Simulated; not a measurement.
**Nudged elastic band of C3H5ClO (part 1 of 2)**

C3H5ClO, computed with UHF/STO-3G.

It belongs to a series of runs on one base structure; here: band between the two ends. Figures and captions count atoms from 1; the log counts them from 0 in places.

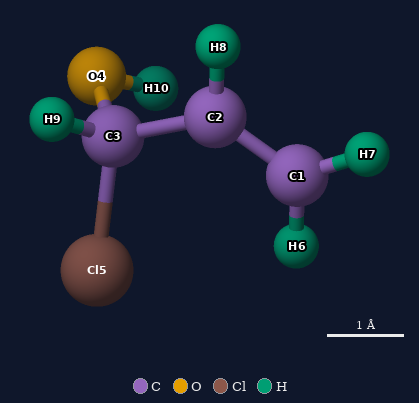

Fig. 1: The structure as given in the input (ball-and-stick view, seen at a tilt; atoms are numbered from 1 in the order of the input).

**Summary**

```json
{"quantity": "outcome", "value": "converged"}
{"quantity": "highest image above the start", "value": "3.916 eV"}
{"quantity": "highest image above the end", "value": "2.827 eV"}
{"quantity": "hardware", "value": "1 thread of Arm Neoverse V1, 24 GiB of memory available, shared host"}
{"quantity": "wall time", "value": "3.2 min"}
{"quantity": "peak memory", "value": "0.1 GiB"}
```

**Remarks**

⟨S²⟩ is 0.87 against 0.00 for a pure state: the solution is spin-contaminated. Whether the highest image is a saddle point, and of what order, was not checked.

**Input file**
```yaml
crystal:
  periodic: [false, false, false]
  atoms:
    - { symbol: C, position_ang: [-0.926309, -0.735712, -1.006013] }
    - { symbol: C, position_ang: [-0.441662, -0.549572, 0.237124] }
    - { symbol: C, position_ang: [0.375867, 0.659339, 0.716374] }
    - { symbol: O, position_ang: [1.76305, 0.384808, 0.818918] }
    - { symbol: Cl, position_ang: [0.093185, 2.129584, -0.36099] }
    - { symbol: H, position_ang: [-0.818557, 0.009553, -1.782239] }
    - { symbol: H, position_ang: [-1.461995, -1.639666, -1.26368] }
    - { symbol: H, position_ang: [-0.562963, -1.311768, 0.998615] }
    - { symbol: H, position_ang: [0.04333, 0.971409, 1.715427] }
    - { symbol: H, position_ang: [2.019054, 0.030826, -0.070535] }
magnetization:
  spin_polarized: true
basis:
  gaussian: { orbitals: STO-3G }
hamiltonian:
  xc: hf
neb:
  order_check: false
  images: 7
  f_tol: 0.05
  max_iterations: 60
  final_atoms:
    - { symbol: C, position_ang: [-0.94643476, -0.70227623, -0.86214399] }
    - { symbol: C, position_ang: [-0.53609215, -0.27092389, 0.53665987] }
    - { symbol: C, position_ang: [0.7404634, 0.58840529, 0.54131667] }
    - { symbol: O, position_ang: [1.88079988, -0.07940168, 0.13257356] }
    - { symbol: Cl, position_ang: [0.54501437, 2.25173121, -0.17211259] }
    - { symbol: H, position_ang: [-1.0137204, 0.04839044, -1.63904792] }
    - { symbol: H, position_ang: [-1.55191604, -1.59295185, -0.96980524] }
    - { symbol: H, position_ang: [-0.3349108, -1.1466243, 1.15368369] }
    - { symbol: H, position_ang: [-1.33093251, 0.29917701, 1.02105638] }
    - { symbol: H, position_ang: [2.63072901, 0.553275, 0.26082056] }
  initial_path:
    images:
      - { positions_ang: [[-0.926309, -0.735712, -1.006013], [-0.441662, -0.549572, 0.237124], [0.375867, 0.659339, 0.716374], [1.76305, 0.384808, 0.818918], [0.093185, 2.129584, -0.36099], [-0.818557, 0.009553, -1.782239], [-1.461995, -1.639666, -1.26368], [-0.562963, -1.311768, 0.998615], [0.04333, 0.971409, 1.715427], [2.019054, 0.030826, -0.070535]] }
      - { positions_ang: [[-0.95825009, -0.72032527, -0.95811208], [-0.4107691, -0.54311511, 0.24237553], [0.40537118, 0.65312623, 0.71158358], [1.80182802, 0.32785762, 0.83576112], [0.2277804, 2.08899003, -0.38414526], [-0.9196429, 0.05477376, -1.72262536], [-1.50313192, -1.61548159, -1.20022442], [-0.47796057, -1.32544081, 0.97739824], [-0.18272516, 0.86973832, 1.50872318], [2.10050013, 0.15867782, -0.00773354]] }
      - { positions_ang: [[-0.99019118, -0.70493853, -0.91021116], [-0.3798762, -0.53665823, 0.24762706], [0.43487535, 0.64691346, 0.70679316], [1.84060605, 0.27090723, 0.85260425], [0.36237581, 2.04839607, -0.40730051], [-1.0207288, 0.09999453, -1.66301172], [-1.54426883, -1.59129718, -1.13676884], [-0.39295814, -1.33911362, 0.95618149], [-0.40878032, 0.76806763, 1.30201936], [2.18194627, 0.28652964, 0.05506793]] }
      - { positions_ang: [[-1.02213228, -0.6895518, -0.86231024], [-0.3489833, -0.53020134, 0.25287859], [0.46437953, 0.64070068, 0.70200275], [1.87938407, 0.21395685, 0.86944737], [0.49697121, 2.0078021, -0.43045577], [-1.1218147, 0.14521529, -1.60339808], [-1.58540575, -1.56711277, -1.07331327], [-0.30795572, -1.35278643, 0.93496473], [-0.63483548, 0.66639695, 1.09531554], [2.2633924, 0.41438146, 0.11786939]] }
      - { positions_ang: [[-1.05407337, -0.67416507, -0.81440933], [-0.3180904, -0.52374445, 0.25813012], [0.4938837, 0.63448791, 0.69721233], [1.91816209, 0.15700647, 0.88629049], [0.63156662, 1.96720814, -0.45361102], [-1.2229006, 0.19043605, -1.54378445], [-1.62654266, -1.54292836, -1.00985769], [-0.22295329, -1.36645924, 0.91374797], [-0.86089064, 0.56472627, 0.88861171], [2.34483854, 0.54223329, 0.18067086]] }
      - { positions_ang: [[-1.02716372, -0.68119286, -0.82634299], [-0.37259083, -0.46053931, 0.32776256], [0.55552863, 0.62296725, 0.65823841], [1.90882154, 0.09790443, 0.69786126], [0.60992855, 2.0383389, -0.38323641], [-1.17060555, 0.15492465, -1.56760031], [-1.607886, -1.55543424, -0.99984458], [-0.25094267, -1.31150051, 0.9737319], [-0.97840111, 0.49833896, 0.92172288], [2.41631115, 0.54499371, 0.20070828]] }
      - { positions_ang: [[-1.00025406, -0.68822065, -0.83827666], [-0.42709127, -0.39733417, 0.397395], [0.61717355, 0.6114466, 0.6192645], [1.89948099, 0.03880239, 0.50943203], [0.58829049, 2.10946967, -0.3128618], [-1.1183105, 0.11941325, -1.59141618], [-1.58922935, -1.56794011, -0.98983146], [-0.27893204, -1.25654177, 1.03371583], [-1.09591157, 0.43195164, 0.95483405], [2.48778377, 0.54775414, 0.22074571]] }
      - { positions_ang: [[-0.97334441, -0.69524844, -0.85021032], [-0.48159171, -0.33412903, 0.46702743], [0.67881847, 0.59992594, 0.58029058], [1.89014043, -0.02029964, 0.32100279], [0.56665243, 2.18060044, -0.2424872], [-1.06601545, 0.08390184, -1.61523205], [-1.57057269, -1.58044598, -0.97981835], [-0.30692142, -1.20158304, 1.09369976], [-1.21342204, 0.36556433, 0.98794522], [2.55925639, 0.55051457, 0.24078313]] }
      - { positions_ang: [[-0.94643476, -0.70227623, -0.86214399], [-0.53609215, -0.27092389, 0.53665987], [0.7404634, 0.58840529, 0.54131667], [1.88079988, -0.07940168, 0.13257356], [0.54501437, 2.25173121, -0.17211259], [-1.0137204, 0.04839044, -1.63904792], [-1.55191604, -1.59295185, -0.96980524], [-0.3349108, -1.1466243, 1.15368369], [-1.33093251, 0.29917701, 1.02105638], [2.63072901, 0.553275, 0.26082056]] }
```

Launched with:
```bash
dft run input.yaml --threads 1 --pin off --max-ram 2048MiB --backend cpu --events-out ev --progress --plain --runs-dir out
```

**Log**
```
Engine: dft, aarch64-unknown-linux-gnu
Functional definition: HF
  exchange = exact_x
  correlation = 0
498 factors; integrals over basis functions are off by at most 1.3e-5 eV
mean field evaluation 1: about -17506.9054 eV, gradient 2.1e1 eV
mean field evaluation 2: about -17507.0725 eV, gradient 2.1e1 eV
mean field evaluation 4: about -17510.2533 eV, gradient 1.6e0 eV
mean field evaluation 8: about -17510.2768 eV, gradient 2.4e-2 eV
mean field evaluation 16: about -17510.4268 eV, gradient 3.4e-2 eV
mean field -17510.42681316 eV, -643.4963163899 hartree, gradient 2.6e-5 eV, S^2 0.328841; 1 other end points of the search recorded, 0 dependent functions left out
the calculation of the forces begins
reference -17510.42681316 eV, -643.4963163899 hartree; 24, 24 occupied and 10, 10 virtual orbitals, 498 factors
502 factors; integrals over basis functions are off by at most 3.5e-5 eV
mean field evaluation 32: about -17504.3479 eV, gradient 1.7e-5 eV
mean field evaluation 64: about -17509.3033 eV, gradient 1.3e0 eV
mean field -17509.33853665 eV, -643.4563229661 hartree, gradient 1.9e-5 eV, S^2 1.015235; 3 other end points of the search recorded, 0 dependent functions left out
[... from here on the field's lines of each further geometry are left out, up to the last ...]
NEB iter   1: max|band force component| = 1.300e1 eV/Å  barrier→ = 6.1871 eV  barrier← = 5.0988 eV  Δτ_max = 0.2000 Å  (994 SCF iters)
NEB iter   2: max|band force component| = 3.289e0 eV/Å  barrier→ = 4.4744 eV  barrier← = 3.3861 eV  Δτ_max = 0.2000 Å  (259 SCF iters)
NEB iter   3: max|band force component| = 1.374e0 eV/Å  barrier→ = 4.0236 eV  barrier← = 2.9354 eV  Δτ_max = 0.1961 Å  (260 SCF iters)
NEB iter   4: max|band force component| = 2.013e0 eV/Å  barrier→ = 3.4032 eV  barrier← = 2.3149 eV  Δτ_max = 0.0999 Å  (270 SCF iters)
NEB iter   5: max|band force component| = 8.592e-1 eV/Å  barrier→ = 3.7654 eV  barrier← = 2.6771 eV  Δτ_max = 0.1982 Å  (261 SCF iters)
NEB iter   6: max|band force component| = 1.442e0 eV/Å  barrier→ = 4.3468 eV  barrier← = 3.2585 eV  Δτ_max = 0.0975 Å  (260 SCF iters)
NEB iter   7: max|band force component| = 9.594e-1 eV/Å  barrier→ = 4.2942 eV  barrier← = 3.2059 eV  Δτ_max = 0.0990 Å  (240 SCF iters)
NEB iter   8: max|band force component| = 1.527e0 eV/Å  barrier→ = 4.3829 eV  barrier← = 3.2946 eV  Δτ_max = 0.0496 Å  (244 SCF iters)
NEB iter   9: max|band force component| = 1.754e0 eV/Å  barrier→ = 4.2493 eV  barrier← = 3.1610 eV  Δτ_max = 0.0494 Å  (231 SCF iters)
NEB iter  10: max|band force component| = 1.531e0 eV/Å  barrier→ = 4.1386 eV  barrier← = 3.0503 eV  Δτ_max = 0.0987 Å  (229 SCF iters)
NEB iter  11: max|band force component| = 1.510e0 eV/Å  barrier→ = 3.7668 eV  barrier← = 2.6786 eV  Δτ_max = 0.0987 Å  (249 SCF iters)
NEB iter  12: max|band force component| = 3.435e0 eV/Å  barrier→ = 3.0349 eV  barrier← = 1.9466 eV  Δτ_max = 0.0497 Å  (248 SCF iters)
NEB iter  13: max|band force component| = 2.746e0 eV/Å  barrier→ = 2.7738 eV  barrier← = 1.6855 eV  Δτ_max = 0.0894 Å  (241 SCF iters)
NEB iter  14: max|band force component| = 2.890e0 eV/Å  barrier→ = 2.2168 eV  barrier← = 1.1286 eV  Δτ_max = 0.1954 Å  (240 SCF iters)
NEB iter  15: max|band force component| = 5.169e-1 eV/Å  barrier→ = 1.7134 eV  barrier← = 0.6251 eV  Δτ_max = 0.1978 Å  (246 SCF iters)
NEB iter  16: max|band force component| = 8.014e-1 eV/Å  barrier→ = 1.5926 eV  barrier← = 0.5043 eV  Δτ_max = 0.1000 Å  (241 SCF iters)
NEB iter  17: max|band force component| = 1.618e0 eV/Å  barrier→ = 1.4996 eV  barrier← = 0.4113 eV  CI = image 4  Δτ_max = 0.1007 Å  (259 SCF iters)
NEB iter  18: max|band force component| = 2.923e0 eV/Å  barrier→ = 2.1148 eV  barrier← = 1.0265 eV  CI = image 4  Δτ_max = 0.2000 Å  (242 SCF iters)
NEB iter  19: max|band force component| = 4.262e0 eV/Å  barrier→ = 3.3579 eV  barrier← = 2.2697 eV  CI = image 4  Δτ_max = 0.2000 Å  (244 SCF iters)
NEB iter  20: max|band force component| = 3.632e0 eV/Å  barrier→ = 3.7702 eV  barrier← = 2.6819 eV  CI = image 4  Δτ_max = 0.1996 Å  (244 SCF iters)
NEB iter  21: max|band force component| = 2.217e0 eV/Å  barrier→ = 4.0867 eV  barrier← = 2.9985 eV  CI = image 4  Δτ_max = 0.1958 Å  (258 SCF iters)
NEB iter  22: max|band force component| = 1.302e0 eV/Å  barrier→ = 4.0358 eV  barrier← = 2.9475 eV  CI = image 4  Δτ_max = 0.2000 Å  (240 SCF iters)
NEB iter  23: max|band force component| = 8.057e-1 eV/Å  barrier→ = 3.9810 eV  barrier← = 2.8927 eV  CI = image 4  Δτ_max = 0.1953 Å  (250 SCF iters)
NEB iter  24: max|band force component| = 3.161e-1 eV/Å  barrier→ = 3.9253 eV  barrier← = 2.8371 eV  CI = image 4  Δτ_max = 0.1859 Å  (243 SCF iters)
NEB iter  25: max|band force component| = 2.433e-1 eV/Å  barrier→ = 3.9176 eV  barrier← = 2.8294 eV  CI = image 4  Δτ_max = 0.1909 Å  (230 SCF iters)
NEB iter  26: max|band force component| = 7.076e-1 eV/Å  barrier→ = 3.9160 eV  barrier← = 2.8278 eV  CI = image 4  Δτ_max = 0.0986 Å  (230 SCF iters)
NEB iter  27: max|band force component| = 7.523e-1 eV/Å  barrier→ = 3.9158 eV  barrier← = 2.8275 eV  CI = image 4  Δτ_max = 0.0501 Å  (238 SCF iters)
NEB iter  28: max|band force component| = 4.303e-1 eV/Å  barrier→ = 3.9157 eV  barrier← = 2.8274 eV  CI = image 4  Δτ_max = 0.0499 Å  (242 SCF iters)
NEB iter  29: max|band force component| = 2.071e-1 eV/Å  barrier→ = 3.9157 eV  barrier← = 2.8274 eV  CI = image 4  Δτ_max = 0.0993 Å  (234 SCF iters)
NEB iter  30: max|band force component| = 1.467e-1 eV/Å  barrier→ = 3.9157 eV  barrier← = 2.8274 eV  CI = image 4  Δτ_max = 0.0989 Å  (234 SCF iters)
NEB iter  31: max|band force component| = 2.544e-1 eV/Å  barrier→ = 3.9157 eV  barrier← = 2.8274 eV  CI = image 4  Δτ_max = 0.0498 Å  (235 SCF iters)
NEB iter  32: max|band force component| = 1.823e-1 eV/Å  barrier→ = 3.9157 eV  barrier← = 2.8274 eV  CI = image 4  Δτ_max = 0.0358 Å  (239 SCF iters)
```
